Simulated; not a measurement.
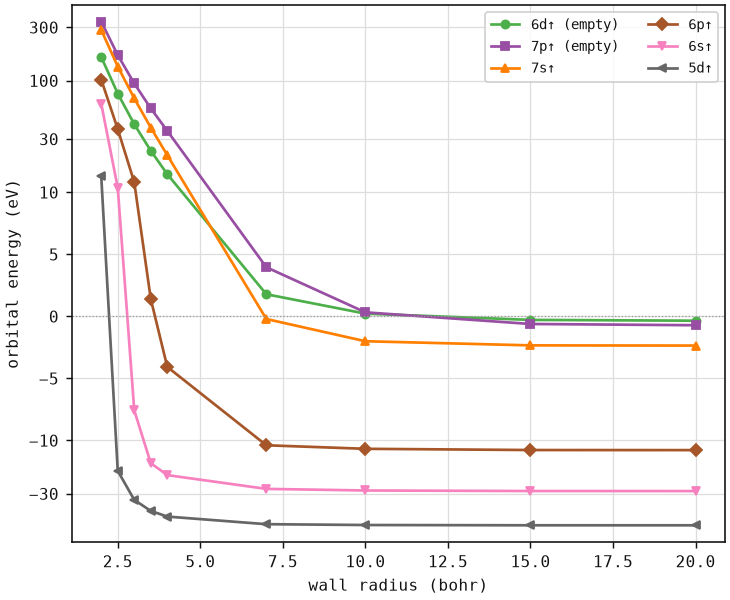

The neutral francium atom in the configuration [Rn] 7s1 (high spin). It is put inside a hard spherical wall of varying radius. The calculation used the in-house radial solver at this level: scalar-relativistic Kohn-Sham, PBE, spin-polarised, spherical densities, point nucleus. The plot shows the outer orbital energies (spin up), on a scale that is linear within ±10 eV and logarithmic beyond.

Describe the level shifts under confinement.

The levels rise as the wall closes in: 7s↑ goes from −2.36 eV at 20 bohr to 284.2 eV at 2 bohr and passes zero between 7 and 4 bohr. On compression 6d↑ drops below 7p↑ between 15 and 10 bohr and 6d↑ drops below 7s↑ between 7 and 4 bohr; in each crossing pair the level of higher l rises less. The fastest to rise is 7p↑ (by 338.4 eV), the slowest 5d↑ (by 71.5 eV): the wall presses hardest on the most extended orbitals.

Timing: 9 timed runs behind this needed 0.33 to 0.37 s of wall time each (median 0.34 s), on one thread (processor not recorded).
